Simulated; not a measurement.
# Calculations on GeHF₃

**1. Relaxation**

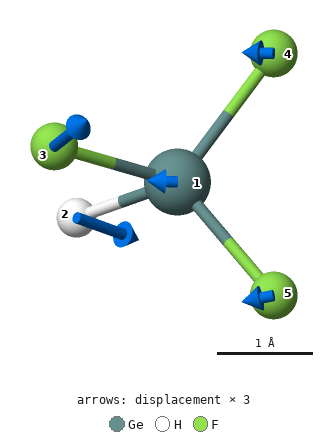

A relaxation of GeHF3. The starting structure is drawn; blue arrows show the displacements, 3 times their true length. The two geometries are superimposed by the best rigid fit.

A ball-and-stick model, seen at a tilt.

The run was meant to prepare an end point of a later path (reaction) calculation, from a guessed geometry; whether the relaxed structure still is that end point isn't judged here.

All numbers below come from RKS PBE0/def2-SVP. Set-up: no spin polarisation; force threshold 0.03 eV/Å; at most 50 steps.

Question: What happened in the run?

Answer: The largest move after the best rigid fit is that of H2, 0.32 Å. Largest moves by element: H 0.32 Å, F 0.29 Å, Ge 0.11 Å. Near-neighbour distances that change, for instance: Ge1–F3 1.689 → 1.713 Å. Bond angles that change, for instance: H2–Ge1–F3 85.5° → 112.4°, H2–Ge1–F4 120.7° → 112.4°, F3–Ge1–F4 111.7° → 106.4°. The energy falls by 45.3 kJ/mol in 4 geometry steps. Largest force component: 1.5 eV/Å at the start, 0.016 eV/Å at the end.

**2. Relaxation**

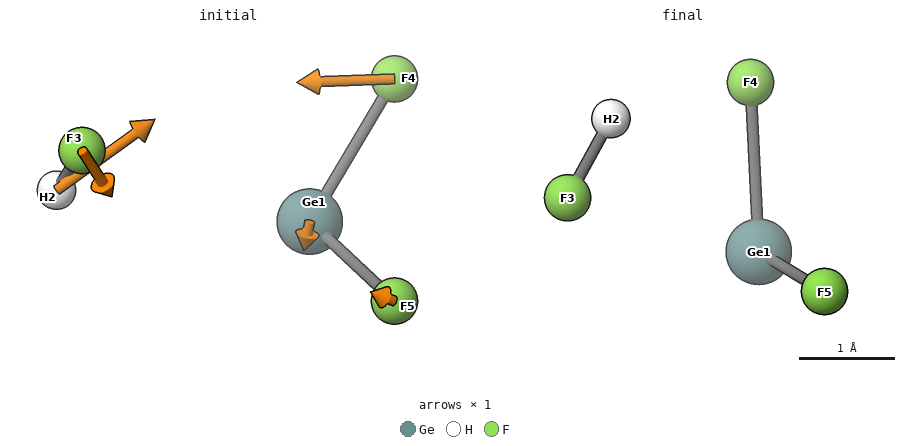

The structure of GeHF₃ before (left) and after (right) a relaxation, at one scale. The orange arrows give the displacements, at their true length.

Style: ball-and-stick. Shown at a tilt.

The run was meant to prepare an end point of a later path (reaction) calculation, from a guessed geometry; whether the relaxed structure still is that end point isn't judged here.

Method: RKS PBE0/def2-SVP. Set-up: no spin polarisation; force threshold 0.03 eV/Å; at most 50 steps.

Describe what moved and what it gained.

The atom that moves furthest after the best rigid fit is H2 (1.32 Å). Largest moves by element: H 1.32 Å, F 1.06 Å, Ge 0.35 Å. Some distances before and after: Ge1–F3 2.871 → 2.338 Å, Ge1–H2 2.755 → 2.332 Å, Ge1–F4 1.747 → 1.816 Å, H2–F3 0.922 → 0.951 Å. Bond angles that change, for instance: F4–Ge1–F5 98.9° → 95.2°. After 27 accepted moves (34 points after the start) the energy has fallen by 0.426 eV. The largest force component goes from 0.2 to 0.019 eV/Å. The line search rejected the trial steps at points 1, 6, 11, 14, 17, 21, 30 of the run, counted from 0. The forces were under the threshold at step 9 (counted from 0), but the run went on from there.

Limits of the set-up: the start holds two separate molecules, 2.8 Å apart at their closest, whose relative position is a soft coordinate and is computed without a dispersion correction.

**3. Path**

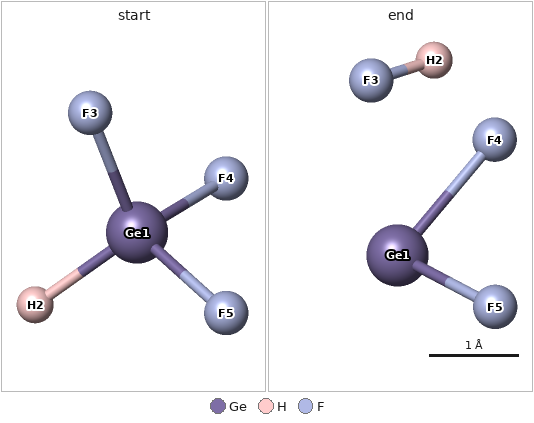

The two relaxed end points of a path for GeHF3. A ball-and-stick model, seen from a free direction.

Method: RKS PBE0/def2-SVP.

Run with 5 movable images; climbing image; force threshold 0.05 eV/Å; iteration limit 60.

Start:
```xyz
5

Ge    0.2355    0.0000    0.2568
H     0.1804    0.0000    1.7723
F     1.8423    0.0000   -0.3372
F    -0.5324    1.3719   -0.4236
F    -0.5324   -1.3719   -0.4236
```

End:
```xyz
5

Ge   -0.6592   -0.5731    0.7047
H     1.1929    0.7762    0.2710
F     1.6056    0.0033    0.6399
F    -0.4288    1.1212    0.0938
F    -0.5170   -1.3276   -0.8647
```

Q: What barrier does the band find between them, and by what path?

A: The energy climbs by 2.46 eV to image 2 and then falls by 1.86 eV, so the end point sits at +0.60 eV. Breaking: Ge1–F3 (1.71 → 1.93 at the top → 2.34 Å), Ge1–H2 (1.52 → 1.61 at the top → 2.33 Å). Forming: H2–F3 (2.69 → 1.35 at the top → 0.95 Å). The band converged in 12 iterations, with a climbing image at the top.

Energies of the converged images:

```csv
image,path (Å),E (eV)
0,0.00,0.000
1,0.63,0.776
2,1.26,2.464
3,1.95,1.046
4,2.64,0.888
5,3.33,0.766
6,4.02,0.601
```

The geometry at the top of the path:

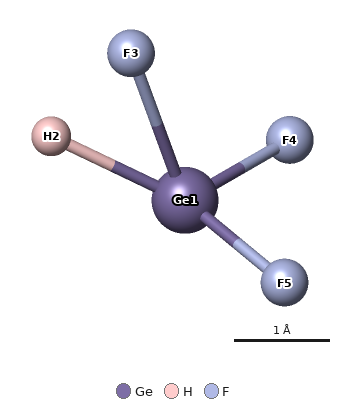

The run took 94 s on 1 thread of Intel(R) Xeon(R) 6975P-C (Granite Rapids), with other jobs on the host, peak memory 0.18 GiB.
